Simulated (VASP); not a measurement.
**Ti2TeSe: geometry relaxation (part 1 of 5)**

The run: geometry relaxation of Ti2TeSe (4 atoms in the cell). Method and program: Kohn-Sham DFT of a periodic cell, PBEsol, VASP PAW PBE potentials, recommended (VASP 6.6.1).

The run did not end well.

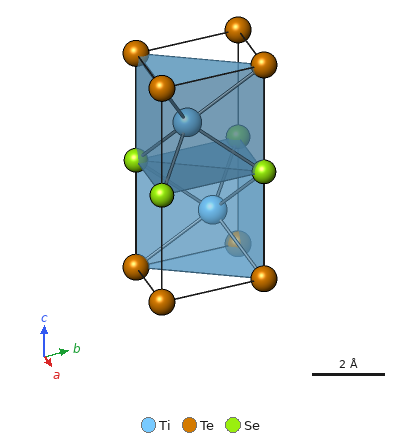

*The input geometry (polyhedral view of the cell of the calculation, seen slightly off an axis; polyhedra are completed across the faces of the cell). An atom can appear more than once, as a periodic image.*

INCAR
```
SYSTEM = Ti2TeSe
PREC     = Accurate       ! precision mode
ENCUT    = 600            ! plane-wave cutoff, eV
EDIFF    = 1E-6           ! SCF threshold, eV
ISMEAR   = 0              ! smearing method
SIGMA    = 0.1            ! smearing width, eV
LREAL    = .FALSE.        ! projectors in reciprocal space
LASPH    = .TRUE.         ! aspherical terms in the spheres
NELM     = 100            ! most SCF steps
ALGO     = Fast           ! electronic algorithm
ISIF     = 3              ! what is computed and relaxed
LWAVE    = .FALSE.        ! write WAVECAR
LCHARG   = .FALSE.        ! write CHGCAR
GGA      = PS             ! functional
IBRION   = 2              ! ionic algorithm
NSW      = 100            ! ionic steps
EDIFFG   = -0.05          ! ionic threshold
```

KPOINTS
```
Automatic mesh
0
G
  6 6 4
  0 0 0
```

POSCAR
```
Ti2TeSe
1.0
    3.7638347297      0.0000000000      0.0000000000
   -1.8819173648      3.2595764916      0.0000000000
    0.0000000000      0.0000000000      6.1674221453
Ti Te Se
2 1 1
Direct
    0.3333333333      0.6666666667      0.2500000000
    0.6666666667      0.3333333333      0.7500000000
    0.0000000000      0.0000000000      0.0000000000
    0.0000000000      0.0000000000      0.5000000000
```

Machine: 1 thread of Intel Xeon (Granite Rapids), 160 GiB of memory available, shared host.

Launched with:
```bash
cat potpaw_PBE.64/Ti_sv/POTCAR potpaw_PBE.64/Te/POTCAR potpaw_PBE.64/Se/POTCAR > POTCAR
mpirun -np 1 vasp_std > vasp.out
```

OSZICAR
```
N       E                     dE             d eps       ncg     rms          rms(c)
DAV:   1     0.414639947729E+03    0.41464E+03   -0.19169E+04  1056   0.194E+03
DAV:   2     0.258172477957E+02   -0.38882E+03   -0.38338E+03  1062   0.528E+02
DAV:   3    -0.242306695432E+02   -0.50048E+02   -0.49413E+02  1858   0.154E+02
DAV:   4    -0.284815362560E+02   -0.42509E+01   -0.42157E+01  1652   0.409E+01
DAV:   5    -0.287129223447E+02   -0.23139E+00   -0.23119E+00  1552   0.810E+00    0.153E+01
RMM:   6    -0.255916883025E+02    0.31212E+01   -0.23160E+01  1421   0.340E+01    0.373E+00
RMM:   7    -0.257805889865E+02   -0.18890E+00   -0.29472E+00  1502   0.101E+01    0.306E+00
RMM:   8    -0.258162479964E+02   -0.35659E-01   -0.91808E-01  1512   0.539E+00    0.158E+00
RMM:   9    -0.258302290052E+02   -0.13981E-01   -0.18485E-01  1514   0.282E+00    0.430E-01
RMM:  10    -0.258416441192E+02   -0.11415E-01   -0.16905E-01  1534   0.233E+00    0.393E-01
RMM:  11    -0.258436528363E+02   -0.20087E-02   -0.55179E-02  1555   0.158E+00    0.101E-01
RMM:  12    -0.258494455925E+02   -0.57928E-02   -0.59619E-02  1660   0.943E-01    0.446E-02
RMM:  13    -0.258511134671E+02   -0.16679E-02   -0.16959E-02  1765   0.593E-01    0.550E-02
RMM:  14    -0.258526556013E+02   -0.15421E-02   -0.15951E-02  1738   0.425E-01    0.101E-01
RMM:  15    -0.258537535731E+02   -0.10980E-02   -0.10653E-02  1596   0.397E-01    0.159E-01
RMM:  16    -0.258542900601E+02   -0.53649E-03   -0.66329E-03  1661   0.302E-01    0.124E-01
RMM:  17    -0.258546485222E+02   -0.35846E-03   -0.42250E-03  1694   0.226E-01    0.131E-01
RMM:  18    -0.258549957301E+02   -0.34721E-03   -0.36648E-03  1588   0.180E-01    0.142E-01
RMM:  19    -0.258552201183E+02   -0.22439E-03   -0.24122E-03  1516   0.148E-01    0.151E-01
RMM:  20    -0.258553654463E+02   -0.14533E-03   -0.22427E-03  1616   0.143E-01    0.134E-01
RMM:  21    -0.258554187120E+02   -0.53266E-04   -0.14200E-03  1646   0.134E-01    0.990E-02
RMM:  22    -0.258555200529E+02   -0.10134E-03   -0.13845E-03  1550   0.106E-01    0.882E-02
RMM:  23    -0.258556011649E+02   -0.81112E-04   -0.88302E-04  1441   0.808E-02    0.904E-02
RMM:  24    -0.258556386357E+02   -0.37471E-04   -0.96353E-04  1653   0.103E-01    0.574E-02
RMM:  25    -0.258556809933E+02   -0.42358E-04   -0.65344E-04  1530   0.770E-02    0.373E-02
RMM:  26    -0.258557321564E+02   -0.51163E-04   -0.59901E-04  1471   0.610E-02    0.271E-02
RMM:  27    -0.258557747870E+02   -0.42631E-04   -0.56917E-04  1712   0.106E-01    0.237E-02
RMM:  28    -0.258558177237E+02   -0.42937E-04   -0.42873E-04  1380   0.527E-02    0.318E-02
RMM:  29    -0.258558318754E+02   -0.14152E-04   -0.28613E-04  1410   0.532E-02    0.135E-02
RMM:  30    -0.258558580343E+02   -0.26159E-04   -0.30628E-04  1249   0.383E-02    0.936E-03
RMM:  31    -0.258558764681E+02   -0.18434E-04   -0.20701E-04   933   0.307E-02    0.774E-03
RMM:  32    -0.258558961483E+02   -0.19680E-04   -0.21538E-04   922   0.264E-02    0.778E-03
RMM:  33    -0.258559098049E+02   -0.13657E-04   -0.15439E-04   769   0.232E-02    0.776E-03
RMM:  34    -0.258559261201E+02   -0.16315E-04   -0.17984E-04   872   0.226E-02    0.827E-03
RMM:  35    -0.258559367558E+02   -0.10636E-04   -0.12236E-04   931   0.235E-02    0.103E-02
RMM:  36    -0.258559463814E+02   -0.96256E-05   -0.10983E-04   834   0.202E-02    0.112E-02
RMM:  37    -0.258559540257E+02   -0.76443E-05   -0.88553E-05   864   0.205E-02    0.130E-02
RMM:  38    -0.258559646413E+02   -0.10616E-04   -0.11772E-04   847   0.188E-02    0.150E-02
RMM:  39    -0.258559730392E+02   -0.83979E-05   -0.81279E-05  1198   0.266E-02    0.247E-02
RMM:  40    -0.258559870245E+02   -0.13985E-04   -0.14878E-04   827   0.197E-02    0.262E-02
RMM:  41    -0.258559925126E+02   -0.54881E-05   -0.62706E-05   873   0.177E-02    0.285E-02
RMM:  42    -0.258559976284E+02   -0.51158E-05   -0.60959E-05   850   0.164E-02    0.249E-02
RMM:  43    -0.258560015608E+02   -0.39324E-05   -0.44653E-05   939   0.184E-02    0.226E-02
RMM:  44    -0.258560041532E+02   -0.25924E-05   -0.43807E-05   826   0.177E-02    0.184E-02
RMM:  45    -0.258560064748E+02   -0.23216E-05   -0.30877E-05   681   0.136E-02    0.196E-02
RMM:  46    -0.258560117768E+02   -0.53020E-05   -0.75083E-05   824   0.152E-02    0.170E-02
RMM:  47    -0.258560129273E+02   -0.11505E-05   -0.29588E-05   834   0.138E-02    0.155E-02
RMM:  48    -0.258560152664E+02   -0.23391E-05   -0.42425E-05   850   0.150E-02    0.121E-02
RMM:  49    -0.258560160819E+02   -0.81556E-06   -0.20181E-05   779   0.127E-02    0.111E-02
RMM:  50    -0.258560191705E+02   -0.30885E-05   -0.40131E-05   781   0.114E-02    0.108E-02
RMM:  51    -0.258560195241E+02   -0.35365E-06   -0.16107E-05   793   0.121E-02    0.888E-03
RMM:  52    -0.258560204147E+02   -0.89063E-06   -0.16652E-05   604   0.104E-02    0.844E-03
RMM:  53    -0.258560204766E+02   -0.61814E-07   -0.81993E-06   543   0.937E-03
   1 F= -.25856020E+02 E0= -.25842014E+02  d E =-.258560E+02
       N       E                     dE             d eps       ncg     rms          rms(c)
DAV:   1    -0.293038357189E+02   -0.34478E+01   -0.15594E+02  1230   0.170E+02    0.161E+01
RMM:   2    -0.262042641900E+02    0.30996E+01   -0.25158E+01  1335   0.505E+01    0.500E+00
RMM:   3    -0.262728011736E+02   -0.68537E-01   -0.65141E+00  1554   0.189E+01    0.204E+00
RMM:   4    -0.262210101054E+02    0.51791E-01   -0.18189E+00  1523   0.995E+00    0.803E-01
RMM:   5    -0.263004885416E+02   -0.79478E-01   -0.86001E-01  1645   0.579E+00    0.799E-01
RMM:   6    -0.263421887089E+02   -0.41700E-01   -0.42822E-01  1715   0.353E+00    0.819E-01
RMM:   7    -0.263623368807E+02   -0.20148E-01   -0.23567E-01  1804   0.239E+00    0.120E+00
RMM:   8    -0.263872201373E+02   -0.24883E-01   -0.18134E-01  1667   0.242E+00    0.419E-01
RMM:   9    -0.263991052149E+02   -0.11885E-01   -0.13439E-01  1813   0.164E+00    0.476E-01
RMM:  10    -0.264067464599E+02   -0.76412E-02   -0.83117E-02  1817   0.124E+00    0.561E-01
RMM:  11    -0.264132974475E+02   -0.65510E-02   -0.72930E-02  1709   0.111E+00    0.498E-01
RMM:  12    -0.264174544340E+02   -0.41570E-02   -0.49306E-02  1735   0.957E-01    0.427E-01
RMM:  13    -0.264212251475E+02   -0.37707E-02   -0.44861E-02  1696   0.904E-01    0.275E-01
RMM:  14    -0.264239867432E+02   -0.27616E-02   -0.31955E-02  1753   0.709E-01    0.264E-01
RMM:  15    -0.264266970375E+02   -0.27103E-02   -0.29372E-02  1732   0.605E-01    0.288E-01
RMM:  16    -0.264285389764E+02   -0.18419E-02   -0.21904E-02  1626   0.541E-01    0.282E-01
RMM:  17    -0.264302411078E+02   -0.17021E-02   -0.20106E-02  1717   0.487E-01    0.265E-01
RMM:  18    -0.264313599895E+02   -0.11189E-02   -0.14945E-02  1696   0.466E-01    0.202E-01
RMM:  19    -0.264324963380E+02   -0.11363E-02   -0.14083E-02  1673   0.409E-01    0.166E-01
RMM:  20    -0.264332153443E+02   -0.71901E-03   -0.10951E-02  1857   0.476E-01    0.183E-02
RMM:  21    -0.264341507927E+02   -0.93545E-03   -0.10503E-02  1654   0.356E-01    0.340E-02
RMM:  22    -0.264347642708E+02   -0.61348E-03   -0.71550E-03  1613   0.279E-01    0.287E-02
RMM:  23    -0.264354290790E+02   -0.66481E-03   -0.74723E-03  1461   0.243E-01    0.267E-02
RMM:  24    -0.264359341344E+02   -0.50506E-03   -0.57006E-03  1479   0.223E-01    0.304E-02
RMM:  25    -0.264364699478E+02   -0.53581E-03   -0.58269E-03  1591   0.228E-01    0.503E-02
RMM:  26    -0.264369070262E+02   -0.43708E-03   -0.47442E-03  1616   0.202E-01    0.628E-02
RMM:  27    -0.264373201065E+02   -0.41308E-03   -0.46496E-03  1349   0.176E-01    0.650E-02
RMM:  28    -0.264376293441E+02   -0.30924E-03   -0.38330E-03  1538   0.174E-01    0.600E-02
RMM:  29    -0.264379560468E+02   -0.32670E-03   -0.38663E-03  1522   0.160E-01    0.525E-02
RMM:  30    -0.264382218325E+02   -0.26579E-03   -0.30349E-03  1145   0.139E-01    0.552E-02
RMM:  31    -0.264385027202E+02   -0.28089E-03   -0.31234E-03  1431   0.138E-01    0.677E-02
RMM:  32    -0.264386890119E+02   -0.18629E-03   -0.24566E-03  1587   0.139E-01    0.514E-02
RMM:  33    -0.264389147872E+02   -0.22578E-03   -0.25817E-03  1412   0.124E-01    0.538E-02
RMM:  34    -0.264390790458E+02   -0.16426E-03   -0.19467E-03  1153   0.109E-01    0.557E-02
RMM:  35    -0.264392545715E+02   -0.17553E-03   -0.20388E-03  1065   0.101E-01    0.589E-02
RMM:  36    -0.264393844629E+02   -0.12989E-03   -0.15744E-03   937   0.935E-02    0.607E-02
RMM:  37    -0.264395250165E+02   -0.14055E-03   -0.16854E-03  1035   0.902E-02    0.607E-02
RMM:  38    -0.264396313760E+02   -0.10636E-03   -0.12986E-03   986   0.845E-02    0.627E-02
RMM:  39    -0.264397515619E+02   -0.12019E-03   -0.14303E-03   918   0.799E-02    0.643E-02
RMM:  40    -0.264398399135E+02   -0.88352E-04   -0.10871E-03   958   0.768E-02    0.679E-02
RMM:  41    -0.264399410581E+02   -0.10114E-03   -0.12350E-03   857   0.727E-02    0.687E-02
RMM:  42    -0.264400143654E+02   -0.73307E-04   -0.92226E-04   769   0.688E-02    0.701E-02
RMM:  43    -0.264401034466E+02   -0.89081E-04   -0.10653E-03   955   0.681E-02    0.737E-02
RMM:  44    -0.264401634679E+02   -0.60021E-04   -0.78490E-04   930   0.638E-02    0.744E-02
RMM:  45    -0.264402385907E+02   -0.75123E-04   -0.91578E-04   837   0.611E-02    0.761E-02
RMM:  46    -0.264402918096E+02   -0.53219E-04   -0.67845E-04   781   0.583E-02    0.775E-02
RMM:  47    -0.264403683301E+02   -0.76520E-04   -0.83051E-04  1258   0.699E-02    0.787E-02
RMM:  48    -0.264404003177E+02   -0.31988E-04   -0.59063E-04  1051   0.628E-02    0.720E-02
RMM:  49    -0.264404561693E+02   -0.55852E-04   -0.72483E-04   861   0.545E-02    0.721E-02
RMM:  50    -0.264404918182E+02   -0.35649E-04   -0.51042E-04   917   0.519E-02    0.716E-02
RMM:  51    -0.264405421871E+02   -0.50369E-04   -0.65071E-04   858   0.488E-02    0.722E-02
RMM:  52    -0.264405744827E+02   -0.32296E-04   -0.45127E-04   895   0.484E-02    0.716E-02
RMM:  53    -0.264406233967E+02   -0.48914E-04   -0.59083E-04   818   0.455E-02    0.723E-02
RMM:  54    -0.264406536063E+02   -0.30210E-04   -0.40236E-04   649   0.431E-02    0.730E-02
RMM:  55    -0.264406968781E+02   -0.43272E-04   -0.53017E-04   629   0.417E-02    0.738E-02
RMM:  56    -0.264407251000E+02   -0.28222E-04   -0.36092E-04   696   0.409E-02    0.755E-02
RMM:  57    -0.264407613467E+02   -0.36247E-04   -0.47223E-04   750   0.397E-02    0.753E-02
RMM:  58    -0.264407861450E+02   -0.24798E-04   -0.32385E-04   732   0.390E-02    0.766E-02
RMM:  59    -0.264408206282E+02   -0.34483E-04   -0.42532E-04   613   0.371E-02    0.772E-02
RMM:  60    -0.264408391629E+02   -0.18535E-04   -0.29038E-04   847   0.371E-02    0.773E-02
RMM:  61    -0.264408694060E+02   -0.30243E-04   -0.38603E-04   757   0.357E-02    0.778E-02
RMM:  62    -0.264408824091E+02   -0.13003E-04   -0.26102E-04   846   0.383E-02    0.739E-02
RMM:  63    -0.264409113033E+02   -0.28894E-04   -0.35377E-04   809   0.350E-02    0.744E-02
RMM:  64    -0.264409289592E+02   -0.17656E-04   -0.23509E-04   579   0.328E-02    0.752E-02
RMM:  65    -0.264409541561E+02   -0.25197E-04   -0.32522E-04   843   0.329E-02    0.760E-02
RMM:  66    -0.264409687735E+02   -0.14617E-04   -0.21382E-04   678   0.312E-02    0.761E-02
RMM:  67    -0.264409905415E+02   -0.21768E-04   -0.30385E-04  1146   0.397E-02    0.789E-02
RMM:  68    -0.264410016268E+02   -0.11085E-04   -0.19653E-04   798   0.305E-02    0.779E-02
RMM:  69    -0.264410236200E+02   -0.21993E-04   -0.26911E-04   657   0.288E-02    0.785E-02
RMM:  70    -0.264410365549E+02   -0.12935E-04   -0.17793E-04   609   0.280E-02    0.787E-02
RMM:  71    -0.264410560934E+02   -0.19539E-04   -0.24493E-04   530   0.270E-02    0.790E-02
RMM:  72    -0.264410316826E+02    0.24411E-04   -0.17340E-04  1359   0.477E-02    0.673E-02
RMM:  73    -0.264410466100E+02   -0.14927E-04   -0.22280E-04   984   0.326E-02    0.650E-02
RMM:  74    -0.264410554204E+02   -0.88104E-05   -0.14572E-04   847   0.299E-02    0.634E-02
RMM:  75    -0.264410684307E+02   -0.13010E-04   -0.19510E-04   871   0.302E-02    0.617E-02
RMM:  76    -0.264410774604E+02   -0.90297E-05   -0.13897E-04   925   0.304E-02    0.601E-02
RMM:  77    -0.264410893079E+02   -0.11848E-04   -0.18270E-04   777   0.262E-02    0.582E-02
RMM:  78    -0.264410981660E+02   -0.88580E-05   -0.12437E-04   797   0.256E-02    0.573E-02
RMM:  79    -0.264411123389E+02   -0.14173E-04   -0.16895E-04   745   0.237E-02    0.571E-02
RMM:  80    -0.264411217852E+02   -0.94463E-05   -0.11402E-04   622   0.225E-02    0.573E-02
RMM:  81    -0.264411331386E+02   -0.11353E-04   -0.15444E-04   706   0.216E-02    0.574E-02
RMM:  82    -0.264411395920E+02   -0.64534E-05   -0.10324E-04   757   0.257E-02    0.565E-02
RMM:  83    -0.264411498597E+02   -0.10268E-04   -0.14361E-04   756   0.222E-02    0.556E-02
RMM:  84    -0.264411499215E+02   -0.61857E-07   -0.96440E-05   779   0.230E-02    0.525E-02
RMM:  85    -0.264411597814E+02   -0.98599E-05   -0.13003E-04   734   0.208E-02    0.520E-02
RMM:  86    -0.264411652261E+02   -0.54447E-05   -0.88605E-05   680   0.195E-02    0.514E-02
RMM:  87    -0.264411600201E+02    0.52059E-05   -0.11902E-04  1315   0.375E-02    0.377E-02
RMM:  88    -0.264411599458E+02    0.74344E-07   -0.85350E-05   842   0.280E-02    0.348E-02
RMM:  89    -0.264411612861E+02   -0.13403E-05   -0.10200E-04   938   0.271E-02    0.293E-02
RMM:  90    -0.264411592943E+02    0.19918E-05   -0.82990E-05  1108   0.279E-02    0.222E-02
RMM:  91    -0.264411616132E+02   -0.23189E-05   -0.95404E-05  1042   0.259E-02    0.167E-02
RMM:  92    -0.264411666814E+02   -0.50682E-05   -0.70081E-05   779   0.202E-02    0.167E-02
RMM:  93    -0.264411723614E+02   -0.56799E-05   -0.90037E-05   985   0.218E-02    0.159E-02
RMM:  94    -0.264411765311E+02   -0.41697E-05   -0.68187E-05   861   0.202E-02    0.158E-02
RMM:  95    -0.264411818932E+02   -0.53621E-05   -0.80984E-05   798   0.184E-02    0.143E-02
RMM:  96    -0.264411853730E+02   -0.34798E-05   -0.62240E-05   803   0.183E-02    0.126E-02
RMM:  97    -0.264411901378E+02   -0.47648E-05   -0.78651E-05   990   0.216E-02    0.107E-02
RMM:  98    -0.264411938771E+02   -0.37392E-05   -0.55949E-05   718   0.166E-02    0.965E-03
RMM:  99    -0.264411993121E+02   -0.54350E-05   -0.69689E-05   603   0.152E-02    0.984E-03
RMM: 100    -0.264412027065E+02   -0.33944E-05   -0.52184E-05   770   0.175E-02
   2 F= -.26441203E+02 E0= -.26430808E+02  d E =-.585182E+00
       N       E                     dE             d eps       ncg     rms          rms(c)
DAV:   1    -0.265263078804E+02   -0.85109E-01   -0.53273E+00  1386   0.341E+01    0.273E+00
RMM:   2    -0.264508630952E+02    0.75445E-01   -0.74825E-01  1315   0.829E+00    0.105E+00
RMM:   3    -0.264519357115E+02   -0.10726E-02   -0.24720E-01  1516   0.363E+00    0.341E-01
RMM:   4    -0.264518001914E+02    0.13552E-03   -0.69718E-02  1498   0.236E+00    0.226E-01
RMM:   5    -0.264533114220E+02   -0.15112E-02   -0.29677E-02  1516   0.143E+00    0.180E-01
RMM:   6    -0.264549091892E+02   -0.15978E-02   -0.16712E-02  1703   0.747E-01    0.207E-01
RMM:   7    -0.264555376144E+02   -0.62843E-03   -0.75273E-03  1810   0.487E-01    0.305E-01
RMM:   8    -0.264559965168E+02   -0.45890E-03   -0.66440E-03  1588   0.598E-01    0.733E-02
RMM:   9    -0.264565569728E+02   -0.56046E-03   -0.60145E-03  1663   0.368E-01    0.524E-02
RMM:  10    -0.264567363078E+02   -0.17933E-03   -0.19035E-03  1716   0.254E-01    0.638E-02
RMM:  11    -0.264569436700E+02   -0.20736E-03   -0.21489E-03  1665   0.206E-01    0.639E-02
RMM:  12    -0.264570085264E+02   -0.64856E-04   -0.11673E-03  1682   0.182E-01    0.553E-02
RMM:  13    -0.264570810727E+02   -0.72546E-04   -0.11070E-03  1724   0.167E-01    0.398E-02
RMM:  14    -0.264571423243E+02   -0.61252E-04   -0.76736E-04  1630   0.136E-01    0.354E-02
RMM:  15    -0.264571996332E+02   -0.57309E-04   -0.62636E-04  1525   0.113E-01    0.360E-02
RMM:  16    -0.264572456735E+02   -0.46040E-04   -0.47237E-04  1403   0.974E-02    0.388E-02
RMM:  17    -0.264572819533E+02   -0.36280E-04   -0.43696E-04  1514   0.913E-02    0.433E-02
RMM:  18    -0.264573145317E+02   -0.32578E-04   -0.35526E-04  1478   0.798E-02    0.491E-02
RMM:  19    -0.264573396288E+02   -0.25097E-04   -0.28392E-04  1311   0.685E-02    0.470E-02
RMM:  20    -0.264573531376E+02   -0.13509E-04   -0.22735E-04  1511   0.716E-02    0.286E-02
RMM:  21    -0.264573723399E+02   -0.19202E-04   -0.21020E-04  1208   0.558E-02    0.317E-02
RMM:  22    -0.264573848033E+02   -0.12463E-04   -0.16410E-04  1252   0.523E-02    0.252E-02
RMM:  23    -0.264573974754E+02   -0.12672E-04   -0.15257E-04  1189   0.462E-02    0.226E-02
RMM:  24    -0.264574060166E+02   -0.85412E-05   -0.12276E-04  1387   0.469E-02    0.145E-02
RMM:  25    -0.264574168915E+02   -0.10875E-04   -0.12402E-04  1424   0.439E-02    0.104E-02
RMM:  26    -0.264574234961E+02   -0.66047E-05   -0.88582E-05  1006   0.350E-02    0.917E-03
RMM:  27    -0.264574312488E+02   -0.77527E-05   -0.87988E-05  1009   0.300E-02    0.952E-03
RMM:  28    -0.264574370362E+02   -0.57874E-05   -0.70548E-05  1027   0.278E-02    0.952E-03
RMM:  29    -0.264574422995E+02   -0.52633E-05   -0.68266E-05  1011   0.271E-02    0.866E-03
RMM:  30    -0.264574470424E+02   -0.47429E-05   -0.55239E-05  1085   0.278E-02    0.944E-03
RMM:  31    -0.264574508509E+02   -0.38084E-05   -0.53564E-05   993   0.241E-02    0.904E-03
RMM:  32    -0.264574538639E+02   -0.30131E-05   -0.48385E-05  1125   0.231E-02    0.611E-03
RMM:  33    -0.264574571726E+02   -0.33086E-05   -0.44022E-05  1074   0.212E-02    0.417E-03
RMM:  34    -0.264574602753E+02   -0.31027E-05   -0.39738E-05  1093   0.208E-02    0.233E-03
RMM:  35    -0.264574632329E+02   -0.29576E-05   -0.34294E-05   917   0.182E-02    0.255E-03
RMM:  36    -0.264574659021E+02   -0.26693E-05   -0.30042E-05   887   0.174E-02    0.297E-03
RMM:  37    -0.264574683888E+02   -0.24866E-05   -0.30170E-05   754   0.165E-02    0.274E-03
RMM:  38    -0.264574703125E+02   -0.19238E-05   -0.25102E-05   905   0.162E-02    0.219E-03
RMM:  39    -0.264574724162E+02   -0.21037E-05   -0.25822E-05   761   0.151E-02    0.211E-03
RMM:  40    -0.264574740761E+02   -0.16599E-05   -0.21189E-05   696   0.147E-02    0.203E-03
RMM:  41    -0.264574757526E+02   -0.16764E-05   -0.21015E-05   659   0.142E-02    0.206E-03
RMM:  42    -0.264574770902E+02   -0.13376E-05   -0.18219E-05   877   0.144E-02    0.144E-03
RMM:  43    -0.264574785079E+02   -0.14177E-05   -0.17890E-05   672   0.131E-02    0.153E-03
```

The PBEsol cell relaxation behind this (4 atoms in its input) was stopped at its time limit after 14 min of wall time on one MPI rank of Intel Xeon 6975P-C (Granite Rapids). The machine was shared with other jobs, which can slow a run.
